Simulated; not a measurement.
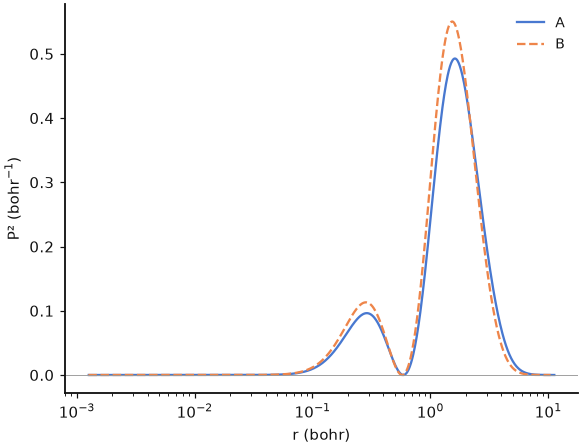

Two nuclei with the same 39 electrons, [Kr] 4d1 5s2 (open shells shared over both j by 2j + 1), were computed: Z = 39.6 with 39 electrons; Zr⁺. Method: Dirac Kohn-Sham, PBEsol, spin-unpolarised, spherical densities, point nucleus; computed with the in-house radial solver.

The plot shows P² of the 4d3/2 orbital in both runs (large components where relativistic).

**Which curve belongs to which run?**

A is Z = 39.6 with 39 electrons (⟨r⟩ = 2.20 bohr, eigenvalue −7.94 eV); B is Zr⁺ (⟨r⟩ = 2.01 bohr, eigenvalue −12.2 eV). The larger nuclear charge pulls the orbital in.

Time and hardware: of two timed runs behind this, the shorter took 0.17 s of wall time and the longer 0.18 s, on one thread (processor not recorded).
